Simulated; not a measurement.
## Electronic structure of ClGeH₄OP···H₂ in real space

```xyz
10

Ge   -0.6203   -0.1706   -0.4776
H     0.2185    0.1320    2.1369
O     1.0424   -0.1015    0.1685
H     1.5152   -0.9409    0.0792
H    -0.7770    1.0602   -1.3897
Cl   -0.6552   -1.9559   -1.7551
P    -2.2711   -0.2889    1.1022
H    -3.1980   -0.7982    0.1338
H    -1.8847   -1.5965    1.5353
H    -0.2383    0.2284    2.6836
```

Not at a stationary point (largest force 1.8 eV/Å).

All numbers below come from RKS B3LYP-D4/def2-SVP.

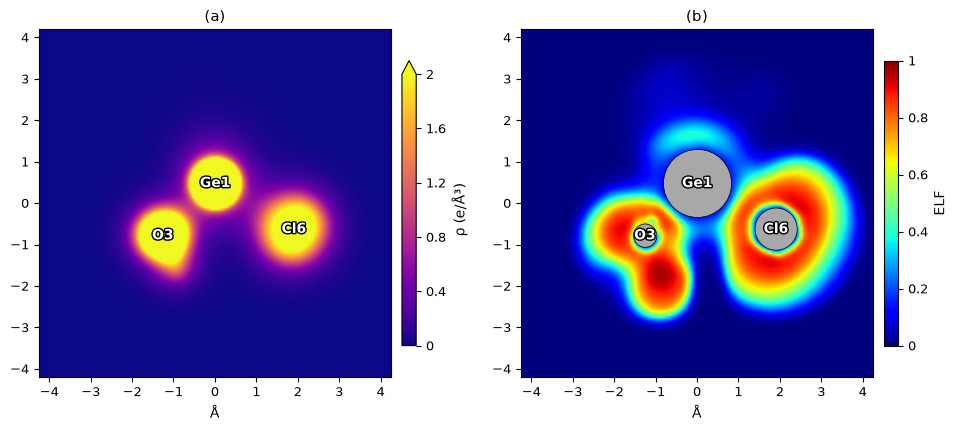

Figure 1. (a) electron density; (b) ELF on the plane of atoms O3, Ge1 and Cl6. Grey discs cover the atomic cores in the ELF map.

**What does the map show?**

Atoms in the plane: Ge, O and Cl. Ge–O (1.79 Å): the density is about 0.95 e/Å³ at the midpoint; the ELF peaks at about 0.85 in the valence shell of O, 0.6 Å from its nucleus, and is about 0.35 at the midpoint. Ge–Cl (2.20 Å): ρ at the midpoint is about 0.67 e/Å³; the ELF peaks at about 0.85 in the valence shell of Cl, 0.9 Å from its nucleus, and is about 0.65 at the midpoint. The ELF also peaks beside Cl6 and O3, away from the bonds: lone-pair regions.

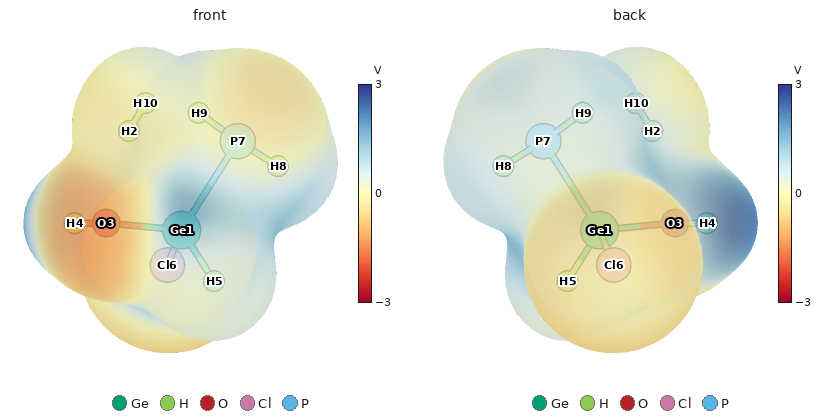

Figure 2. The molecular electrostatic potential painted on the density surface at 0.002 e/bohr³, seen from the front and from behind; red is negative and blue positive.

**Describe the electrostatic potential map.**

The most negative region (about −1.3 V, or −30 kcal/mol for a unit charge) lies over O3, the most positive (about +2.4 V, or +55 kcal/mol for a unit charge) over H4. O3 is a likely acceptor of a hydrogen bond.

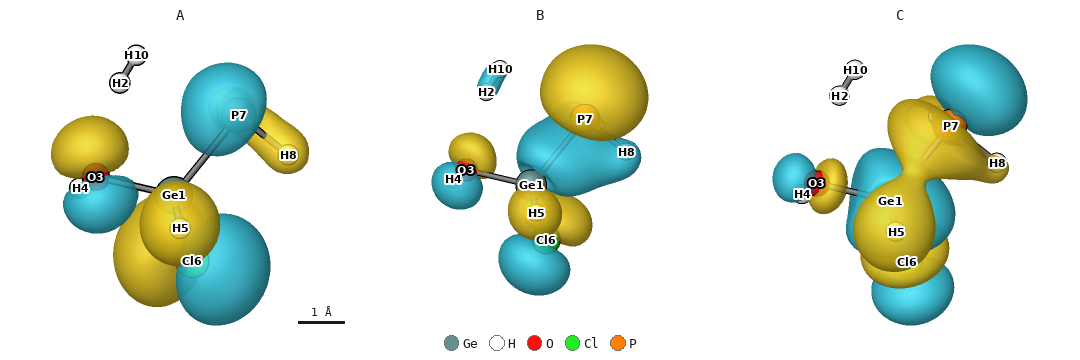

Figure 3. Three frontier orbitals at ±0.08 Å⁻³ᐟ² (yellow and cyan are the two phases), in no order.

**Which picture is the HOMO−1, the HOMO and the LUMO?**

A is the HOMO−1 (−8.44 eV). It lies mainly on Cl6 (about 55 %), O3 (about 20 %), P7 (about 10 %) and Ge1 (about 10 %). B is the HOMO (−7.48 eV). By Hirshfeld shares it lies mainly on P7 (about 55 %), Cl6 (about 20 %), Ge1 (about 10 %) and O3 (about 10 %); largely a combination of lone pairs on P7, Cl6 and O3. C is the LUMO (−0.61 eV). By Hirshfeld shares it lies mainly on Ge1 (about 30 %), P7 (about 30 %), Cl6 (about 20 %), O3 (about 5 %) and H5 (about 5 %).

**What is the HOMO–LUMO gap?**

6.87 eV between the orbital energies.

Cost: the B3LYP-D4/def2-SVP relaxation behind this (10 atoms in its input) took 32 s on 4 threads of Arm Neoverse V1, with a peak memory of 0.28 GiB. Launch command: `dft run input.yaml --threads 4 --pin off --max-ram 5120MiB --backend cpu --events-out ev --progress --plain --runs-dir out`. The host was shared, and the program was a development build.
